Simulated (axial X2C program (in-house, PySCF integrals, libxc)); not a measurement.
**Relativistic diatomic calculation for FrO**

FrO, single determinant with Ω = 1/2. Computed at this level: PBEsol, two-component X2C with atomic mean-field Coulomb and Gaunt terms, Fr dyall-cv3z, O dyall-av3z (cores contracted) (axial X2C program (in-house, PySCF integrals, libxc)).

Input:
```
{"zs": [87, 8], "q": 0, "bas": ["dyall-cv3z", "dyall-av3z"], "levels": ["PBE0", "HF", "PBEsol"], "cc": true, "r0": 2.75, "thr": -2.0, "nmax": 90, "npts": 10, "nst": 2, "ntry": 6}
```

The line is the task of a batch: nuclear charges, charge, bases, the levels to run, a first guess of the distance and further settings. This report covers PBEsol with spin-orbit coupling. The log is that of the reference distance 2.34 Å.

Hardware: 1 thread of Arm Neoverse V1, 24 GiB of memory available, shared host.

Launched within a batch (the task file carries these settings):
```bash
python <driver script> task.json out
```

Output:
```
two-component X2C + atomic mean field  PBEsol
basis functions 235  fitting functions 1209  grid points 5081
iter        total energy     max residual
   1     -24349.152546029     1.06e+00
   2     -24349.158145357     1.29e-02
   3     -24349.140374422     3.36e-02
   4     -24349.160629848     5.80e-03
   5     -24349.161249084     6.92e-04
   6     -24349.161257858     1.58e-04
   7     -24349.161258405     5.85e-05
   8     -24349.161258481     5.52e-06
   9     -24349.161258482     2.12e-06
converged
one-electron -33463.94337120  Coulomb 9423.09707467  exact exchange 0.00000000  xc functional -440.73380054  nuclear repulsion 157.39629863  atomic mean-field constant -24.97746005
```

The points of the curve:

| R (Å) | E (hartree) | dipole (D; origin at the first atom, positive when the second is positive) | highest filled (eV) | lowest empty (eV) |
| --- | --- | --- | --- | --- |
| 2.129 | −24349.158921 | −5.92 | −4.32 | −3.10 |
| 2.200 | −24349.161331 | −6.34 | −4.14 | −3.09 |
| 2.270 | −24349.161968 | −6.75 | −3.97 | −3.06 |
| 2.340 | −24349.161258 | −7.17 | −3.81 | −3.02 |
| 2.422 | −24349.159163 | −7.65 | −3.63 | −2.96 |
| 2.504 | −24349.156084 | −8.13 | −3.47 | −2.88 |
| 2.609 | −24349.151158 | −8.75 | −3.26 | −2.77 |

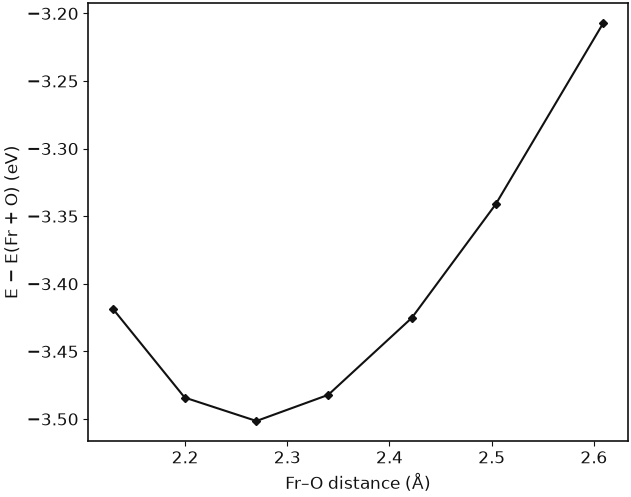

**Figure 1.** Energy at 7 bond lengths, for one set of occupations held fixed; the line joins the points. A polynomial of degree 5 through 7 points gives rₑ = 2.265 Å, ωₑ = 370.8 cm⁻¹, ωₑxₑ = 1.6 cm⁻¹ and Bₑ = 0.2202 cm⁻¹. The minimum lies 3.50 eV below Fr + O, each computed as one determinant at the same level.

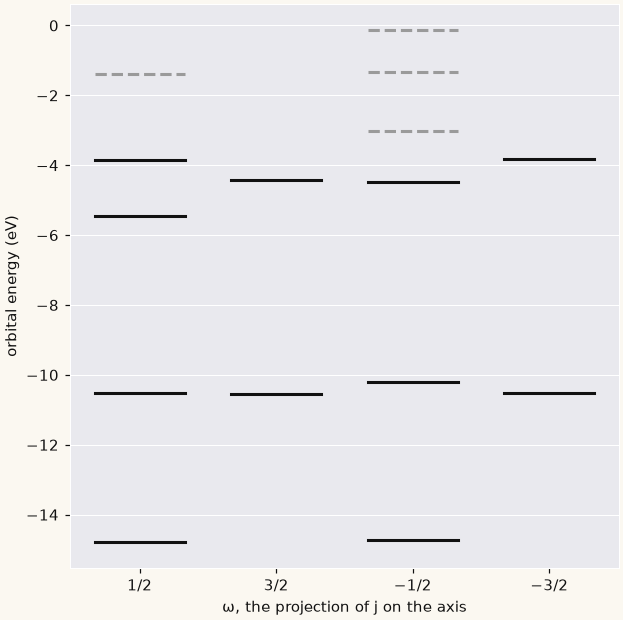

**Figure 2.** Orbital energies near the frontier at 2.34 Å, filled (solid) and empty (dashed). The highest filled spinor (−3/2; 89 % O p, 8 % Fr d) lies at −3.81 eV, the lowest empty one (−1/2; 76 % O p, 9 % Fr d) at −3.02 eV.

Key numbers:

- outcome: converged
- bond length rₑ: 2.265 Å
- ωₑ: 370.8 cm⁻¹
- energy at the minimum: −24349.16197 hartree
- depth below the fragments: 3.50 eV
- wall time: 3.2 s

Notes:

To bear in mind: 7 of the 10 points asked for were kept.
